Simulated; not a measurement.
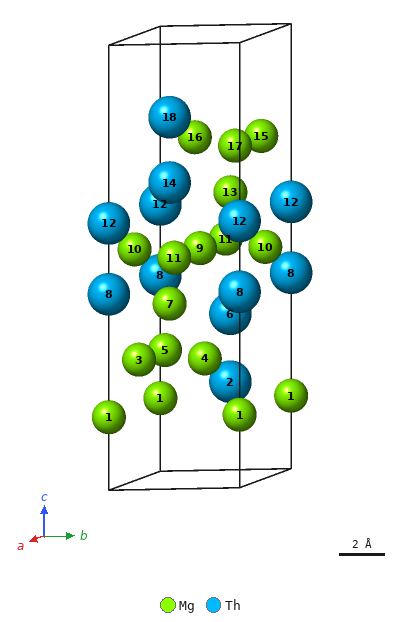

Fig. 1: The structure as given in the input (spheres-only view of the cell of the calculation, with the vacuum cut short, seen slightly off an axis; atoms are numbered from 1 in the order of the input).

Run report: ThMg$_{2}$, band-structure calculation (part 1 of 2)

System: ThMg$_{2}$ (slab, 18 atoms in the cell).
Method: DFT PBEsol, scalar-relativistic, plane waves, PAW, no spin polarisation.

It belongs to a series of runs on one base structure; here: bands of the relaxed slab. Figures and captions count atoms from 1; the log counts them from 0 in places.

### The program's output
```
Th: projections on atomic orbitals take those of the free atom [Xe 4f14 5d10] 5f0 6s2 6p6 6d2 7s2, of charge +0.00 (hamiltonian.pseudopotentials.projection_atoms); the dataset's partial waves leave at most 9.8e-5 of an orbital's norm unspanned inside its sphere
scf.n_extra_bands = 72 over 96 filled bands (N_el = 192.0): the run solves 168 bands
Engine: dft, aarch64-unknown-linux-gnu
Pseudopotentials: kind: paw
Pseudopotential: Mg, paw, valence charge 10, recommended cutoff 420 eV (normal), Mg.paw
Pseudopotential: Th, paw, valence charge 12, recommended cutoff 420 eV (normal), Th.paw
Functional definition: PBEsol
  exchange = pbesol_x
  correlation = pbesol_c
Crystal: 18 atoms, lattice volume = 899.773 Å³
Basis set: ecut = 420 eV, 17473 PW (Γ), exchange–correlation on 80×80×400 points (8 copies of the dense FFT grid, shifted against one another)
Bands: 168, of which v1, the nominal top of the filled ones, is band 96 counted from 1 (95 counted from 0)
Symmetry: 6 space group operations
Space group: P3m1 (ITA 156), of the structure as read, at distance tolerance 9.7e-5 Å
k-points: 7 of 36 (time reversal used)
Non-local potential: Mg, projectors of the file, l = 0: 3, l = 1: 2, l = 2: 1
Non-local potential: Th, projectors of the file, l = 0: 3, l = 1: 2, l = 2: 2, l = 3: 3
PAW form: soft (Blöchl's): semilocal exchange-correlation on the pseudo side does not see the compensation charge
PAW frozen core: Mg, regenerated for the run's functional, and the local potential with it (the file was generated under x = pbe(κ = 0.804, μ = 0.2195149727645171), c = pbe(β = 0.06672455060314922))
PAW frozen core: Th, regenerated for the run's functional, and the local potential with it (the file was generated under x = pbe(κ = 0.804, μ = 0.2195149727645171), c = pbe(β = 0.06672455060314922))
PAW one-centre angular grid: Mg, 110 points (default); XC on 64 Gauss nodes
PAW one-centre angular grid: Th, 590 points (default); XC on 64 Gauss nodes
Initial density: superposition of atomic densities (neutral atoms: chi_scale 0, normalization atom), corrected by the library's trained network
Initial wavefunctions: pseudopotential atomic-orbital guess
Functional: x = pbesol(κ = 0.804, μ = 0.12345679012345678), c = pbesol(β = 0.046)
SCF iter   1: F=—  HF=-101275.355930 eV  |F-HF|=—  |Δ(HF+E_count)|=         —  Δρ=4.65e-3  dr2=4.03e0  ethr=1.77e-3  p=0.033 e·Å  D=6.57e-3 V/Å  ΔV_dip=-0.19 eV  dr2_dipole=2.09e0  V_vac-E_F(+/−)=3.43/3.62 eV  ⟨swp⟩=7.1  Hψ=5383  notcnv=0  defer=50
efield: sawtooth ramp at fractional position 0.9717 (placed from the atoms, in the widest stretch of the axis that holds none; the zero of the levels goes with the place), width 0.0400; the density the first Hamiltonian is built on has a dipole p = 0.033 e·Å; the dipole correction subtracts the counter field D = 6.57e-3 V/Å, which shifts the + side's vacuum level by -0.19 eV against the − side's; the planar-averaged density in the ramp window peaks in size at 3.8e-5 e/Å³
preconditioner: auto → LDOS  [metal: Δε(μ)=0.016 eV  Ē_g=4.139 eV  σ=0.100 eV  W_gap=0.09  n_scr=114 (ndim 8)  ℏωp=8.6 eV  f_vac=0.436  D(μ)=18.68/eV (n_scr^D=94)  β→1.0]
SCF iter   2: F=—  HF=-101275.272415 eV  |F-HF|=—  |Δ(HF+E_count)|=   8.35e-2  Δρ=2.34e-3  dr2=1.71e-1  ethr=1.77e-3  p=0.104 e·Å  D=2.09e-2 V/Å  ΔV_dip=-0.61 eV  dr2_dipole=1.09e-1  V_vac-E_F(+/−)=2.99/3.59 eV  ⟨swp⟩=2.0  Hψ=1402  notcnv=0  defer=195
SCF iter   3: F=—  HF=-101275.255844 eV  |F-HF|=—  |Δ(HF+E_count)|=   1.66e-2  Δρ=1.05e-3  dr2=7.20e-2  ethr=8.89e-5  p=0.090 e·Å  D=1.81e-2 V/Å  ΔV_dip=-0.52 eV  dr2_dipole=7.84e-3  V_vac-E_F(+/−)=3.03/3.56 eV  ⟨swp⟩=2.1  Hψ=1369  notcnv=0  defer=362
SCF iter   4: F=—  HF=-101275.252034 eV  |F-HF|=—  |Δ(HF+E_count)|=   3.81e-3  Δρ=3.50e-4  dr2=7.92e-3  ethr=3.75e-5  p=0.093 e·Å  D=1.88e-2 V/Å  ΔV_dip=-0.55 eV  dr2_dipole=1.42e-4  V_vac-E_F(+/−)=2.98/3.53 eV  ⟨swp⟩=2.0  Hψ=1046  notcnv=0  defer=362
SCF iter   5: F=—  HF=-101275.251991 eV  |F-HF|=—  |Δ(HF+E_count)|=   4.30e-5  Δρ=1.68e-4  dr2=1.10e-3  ethr=4.13e-6  p=0.090 e·Å  D=1.81e-2 V/Å  ΔV_dip=-0.53 eV  dr2_dipole=2.52e-4  V_vac-E_F(+/−)=2.97/3.49 eV  ⟨swp⟩=2.0  Hψ=834  notcnv=0  defer=362
SCF iter   6: F=—  HF=-101275.251941 eV  |F-HF|=—  |Δ(HF+E_count)|=   5.04e-5  Δρ=4.20e-5  dr2=5.53e-5  ethr=5.75e-7  p=0.089 e·Å  D=1.78e-2 V/Å  ΔV_dip=-0.52 eV  dr2_dipole=2.08e-5  V_vac-E_F(+/−)=2.96/3.48 eV  ⟨swp⟩=2.0  Hψ=1014  notcnv=0  defer=362
SCF iter   7: F=—  HF=-101275.251866 eV  |F-HF|=—  |Δ(HF+E_count)|=   7.52e-5  Δρ=2.12e-5  dr2=1.49e-5  ethr=2.88e-8  p=0.087 e·Å  D=1.76e-2 V/Å  ΔV_dip=-0.51 eV  dr2_dipole=4.74e-7  V_vac-E_F(+/−)=2.96/3.47 eV  ⟨swp⟩=2.0  Hψ=1735  notcnv=0  defer=297
SCF iter   8: F=—  HF=-101275.251866 eV  |F-HF|=—  |Δ(HF+E_count)|=   4.22e-7  Δρ=7.88e-6  dr2=1.65e-6  ethr=7.78e-9  p=0.087 e·Å  D=1.75e-2 V/Å  ΔV_dip=-0.51 eV  dr2_dipole=4.21e-9  V_vac-E_F(+/−)=2.96/3.47 eV  ⟨swp⟩=2.0  Hψ=1045  notcnv=0  defer=297
SCF iter   9: F=—  HF=-101275.251866 eV  |F-HF|=—  |Δ(HF+E_count)|=   3.50e-7  Δρ=3.54e-6  dr2=3.49e-7  ethr=8.58e-10  p=0.087 e·Å  D=1.74e-2 V/Å  ΔV_dip=-0.51 eV  dr2_dipole=1.43e-9  V_vac-E_F(+/−)=2.96/3.47 eV  ⟨swp⟩=2.3  Hψ=1345  notcnv=0  defer=297
SCF iter  10: F=-101275.251866 eV  HF=-101275.251866 eV  |F-HF|=1.02e-7  |Δ(HF+E_count)|=   2.82e-8  Δρ=1.43e-6  dr2=8.90e-8  ethr=5.21e-11  p=0.087 e·Å  D=1.74e-2 V/Å  ΔV_dip=-0.51 eV  dr2_dipole=3.58e-8  V_vac-E_F(+/−)=2.96/3.47 eV  ⟨swp⟩=21.9  Hψ=10023  notcnv=0
SCF 1 converged in 10 iterations: F = -101275.251866 eV  dr2 = 8.90e-8
  greatest PAW one-centre occupation: 1.000 electrons in one spin orbital (limit 2), on the Mg atom at site 10 (counted from 0), in its partial waves of l = 0
```

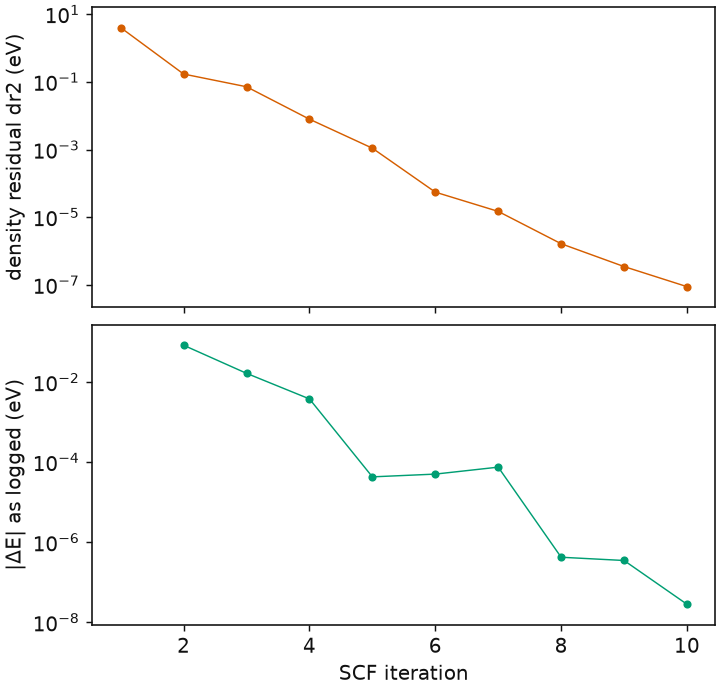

Fig. 2: Convergence of the self-consistent field: density residual dr2 and size of the energy change against the SCF iteration. The residual falls at every step.

```
NSCF: frozen V_eff on 37 k-points
efield: sawtooth ramp at fractional position 0.9717 (kept from the solve that this one continues, or follows in the run), width 0.0400; the density the first Hamiltonian is built on has a dipole p = 0.087 e·Å; the dipole correction subtracts the counter field D = 1.74e-2 V/Å, which shifts the + side's vacuum level by -0.51 eV against the − side's; the planar-averaged density in the ramp window peaks in size at 2.2e-6 e/Å³
WARN: The output density's exchange-correlation potential varies sharply where the density is thin. Do not read a vacuum level from v_tot or v_xc, or from such a field of the output density. On a cell that repeats whose density bears no net charge and no dipole along the vacuum's axis use v_es (v_loc + v_h of the components); under efield.dipole_correction with no amplitude use v_es + v_field, which holds any external_charges[].barrier, or the levels of the report's work_function block, which leave it out; under a non-zero efield.amplitude the vacuum is tilted and has no level; on a cell that repeats and bears such a dipole with no correction it is tilted too, and efield.dipole_correction with no amplitude gives each side of its ramp a level where efield: is served; in a cell that repeats whose density bears a net charge (total_charge, or a fill off its count) it is curved and has none; of a slab under crystal.periodic whose density bears no net charge use v_es, which has a level on each side, short of where the two are joined; of another it falls or rises all the way out and has none; of a slab beside external_charges read slab_vacuum_level instead, which it has where they leave it neutral. The grid or the basis barely resolves most such structure, and the values can differ between equally converged runs; as a rule a tighter scf.convergence.dr2_threshold does not remove it. Where the density itself ripples (under the LDA too) a higher basis.ecutwfc lessens it. The files hold the spikes' plane waves up to the density's cutoff. Files: v_tot_of_output_density and the like, and their columns of v_z.tsv (output.write_potential); v_xc_of_output_density and the like, and their columns of v_comp_z.tsv (output.write_potential_components). Measured: with its Gaussian average of σ = 0.25 Å subtracted twice, the exchange-correlation potential is over 0.1 eV at 5805 of the grid points where the equally averaged density (valence and model cores) is under 1e-3 e/Å³, and 0.970 eV at the most among them, at an averaged density of 1.2e-7 e/Å³. The input density's (outcome.potential() and, of a run that writes arrays, v_tot and v_xc) is over 0.1 eV, so measured, at 71 points of its own thin density, 0.215 eV at the most. See output.write_potential in the manual, Limitations
SCF converged after 10 iterations
Free energy (F): -101275.251866 eV
Harris-Foulkes:  -101275.251866 eV  (|F-HF|=1.02e-7)
Internal energy: -101275.157636 eV  (E = F + TS)
E sigma→0 (E₀):  -101275.204751 eV
Entropy (-TS):   -0.094230 eV (-5.235 meV/atom)
Fermi energy:    3.481003 eV
Dipole field:    D = 0.017316 V/Å  (p = 0.086103 e·Å, saw-weighted, corrected)
Work function:   Φ+ = 2.9627 eV   Φ− = 3.4656 eV
Levels:          The Fermi level and band energies are counted from a zero that moves with the ramp; work functions are not
--- Per-component energies (eV) ---
  E_band       = -5359.982232
  E_kinetic    = 2243.575260
  E_local      = -155602.474251  (includes V_loc(G=0)·N_el)
  E_nonlocal   = 2108.651885
  E_hartree    = 73992.108850
  E_xc         = -2650.337765
  E_vxc        = -1501.217021  (∫ρ·V_xc dr)
  E_paw        = -74609.453206  (= ΣΔE_a)
  E_vpaw       = -592.201899  (= ΣTr[D̂ρ^β])
  E_aug_tail   = -0.000027  (compensation charges beyond the density's cutoff)
  E_efield     = 0.000745  (sawtooth field / dipole correction)
  E_vefield    = -0.546238  (∫n·V_field dr)
  E_ewald      = 53241.240554
  E_core_change = 1.530319  (= ΣΔE_core)
  E_smearing   = -0.094230  (= −TS)
  E_closure    = 0.000000  (closes the sum)
  Σ components = -101275.251866   (vs F -101275.251866, Δ=0.00e0)
--- Forces (eV/Å), atoms counted from 1 ---
  atom   1  Mg    -0.00000000     0.00000000    -0.00044942
  atom   2  Th     0.00000000    -0.00000000     0.00982173
  atom   3  Mg     0.00283484    -0.00163669    -0.00215442
  atom   4  Mg    -0.00000000     0.00327339    -0.00215442
  atom   5  Mg    -0.00283484    -0.00163669    -0.00215442
  atom   6  Th     0.00000000     0.00000000    -0.00425854
  atom   7  Mg    -0.00000000     0.00000000    -0.00237044
  atom   8  Th    -0.00000000     0.00000000    -0.00479991
  atom   9  Mg     0.00131734    -0.00076056    -0.00063785
  atom  10  Mg    -0.00000000     0.00152113    -0.00063785
  atom  11  Mg    -0.00131734    -0.00076056    -0.00063785
  atom  12  Th     0.00000000     0.00000000     0.01343200
  atom  13  Mg     0.00000000     0.00000000    -0.00064699
  atom  14  Th    -0.00000000     0.00000000    -0.00991313
  atom  15  Mg    -0.00291872     0.00168512     0.00343619
  atom  16  Mg     0.00000000    -0.00337025     0.00343619
  atom  17  Mg     0.00291872     0.00168512     0.00343619
  atom  18  Th     0.00000000     0.00000000    -0.00249168
  max |Σ_I F_I| component: 2.55e-4 eV/Å
--- Band table (eV; the first three rows and the last of 7) ---
  k-point 0: bands = ["-72.3570", "-71.5285", "-71.4607", "-71.4568", "-71.4568", "-71.4542", "-71.4040", "-71.4002", "-71.4002", "-71.3946", "-71.3907", "-71.3907", "-39.3255", "-39.2889", "-39.2889", "-38.5070", "-38.4585", "-38.4585", "-38.4500", "-38.4334", "-38.4206", "-38.4174", "-38.4174", "-38.4106", "-38.4106", "-38.3964", "-38.3869", "-38.3869", "-38.3858", "-38.3689", "-38.3689", "-38.3619", "-38.3619", "-38.3549", "-38.3502", "-38.3502", "-38.3486", "-38.3433", "-38.3427", "-38.3427",
      "-38.3388", "-38.3388", "-38.3252", "-38.3252", "-38.3127", "-38.3063", "-38.3063", "-38.2924", "-36.9635", "-36.8009", "-36.3079", "-36.2035", "-36.0779", "-36.0035", "-15.5547", "-15.2305", "-14.7755", "-14.7479", "-14.7479", "-14.5636", "-14.5636", "-14.2901", "-14.2901", "-14.1690", "-14.1690", "-13.8164", "-13.8164", "-13.7465", "-13.7465", "-13.5548", "-13.4919", "-13.3265", "-2.6687", "-2.1103", "-1.4361", "-0.3008", "0.6952", "1.2564", "1.2564", "1.4874",
      "1.4874", "1.7561", "1.9463", "1.9463", "1.9700", "2.0503", "2.2711", "2.2711", "2.5233", "2.5811", "2.5811", "2.6195", "2.6195", "2.9548", "2.9548", "3.1120", "3.2812", "3.4290", "3.4290", "3.6693", "3.9283", "3.9333", "3.9333", "4.2609", "4.5755", "4.5755", "4.6271", "4.7020", "4.7020", "4.7171", "4.7171", "4.7301", "4.7607", "4.7607", "4.7760", "4.8568", "4.8868", "4.8868", "4.9158", "4.9675",
      "4.9675", "5.0135", "5.0708", "5.1404", "5.1904", "5.1904", "5.1905", "5.2523", "5.3885", "5.3885", "5.3895", "5.6386", "5.6505", "5.6505", "5.6953", "5.8140", "5.8440", "5.8440", "5.8680", "5.9099", "5.9195", "5.9977", "5.9977", "6.0903", "6.0903", "6.0917", "6.2226", "6.2226", "6.3131", "6.6026", "6.7475", "6.7998", "6.7998", "6.9297", "7.3701", "7.3701", "7.4469", "7.5193", "7.5193", "7.7026",
      "7.8642", "8.0344", "8.0461", "8.0461", "8.3689", "8.4170", "8.5556", "8.5556"]
```

The PBEsol single point behind this (18 atoms in its input) took 11 min on 4 threads of Arm Neoverse N1, with a peak memory of 5.2 GiB. Command: `dft run input.yaml --threads 4 --pin off --max-ram 7168MiB --backend cpu --events-out ev --progress --plain --runs-dir out`. The host was shared, so the time is rough. The program was a development build.
